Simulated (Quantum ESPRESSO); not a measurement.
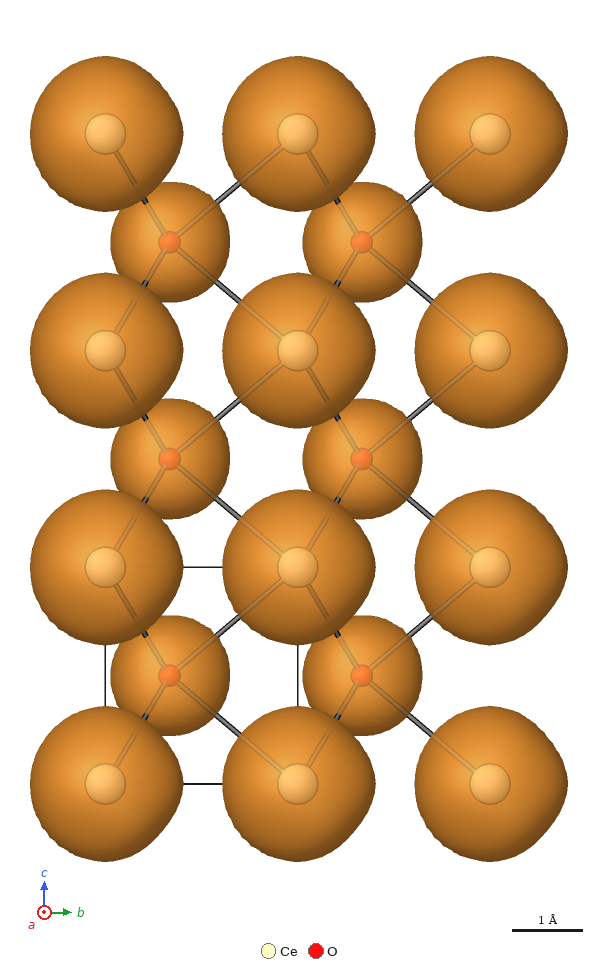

Figure. CeO. Isosurface of the valence charge density (pseudo) at 0.6 e/Å³ (orange), seen along the a axis. Sticks mark near contacts.

Space group P-6m2; a generated structure, not necessarily the stable one; built by placing these elements on a known structure type.

All numbers below come from Quantum ESPRESSO Kohn-Sham DFT of a periodic cell, PBEsol, DFT+U, SSSP 1.3 efficiency PBE in Quantum ESPRESSO.

Core electrons are replaced by pseudopotentials, and the valence fields are smoothed inside the atomic spheres.

```yaml
crystal:
  lattice:
    - [3.20918, 0.00000, 0.00000]
    - [-1.60459, 2.77923, 0.00000]
    - [0.00000, 0.00000, 3.13200]
  atoms:
    - { symbol: Ce, position: [0.00000, 0.00000, 0.00000] }
    - { symbol: O, position: [0.66667, 0.33333, 0.50000] }
```

Question: What does this surface tell about the bonding?

Answer: At this value the density breaks into separate islands; it holds about 70 % of the electrons treated as valence. It bridges none of the near contacts. It is pinched off along the shortest Ce–O (2.43 Å) contacts. On the grid the lowest density along these lines, outside the cores, is 0.4 e/Å³ (Ce–O, 2.43 Å).

Timing: the PBEsol+U single point behind this (2 atoms in its input) needed 7.7 min (wall time) on one thread of Arm Neoverse V2. The host was shared with other jobs. The version of Quantum ESPRESSO was 7.5.
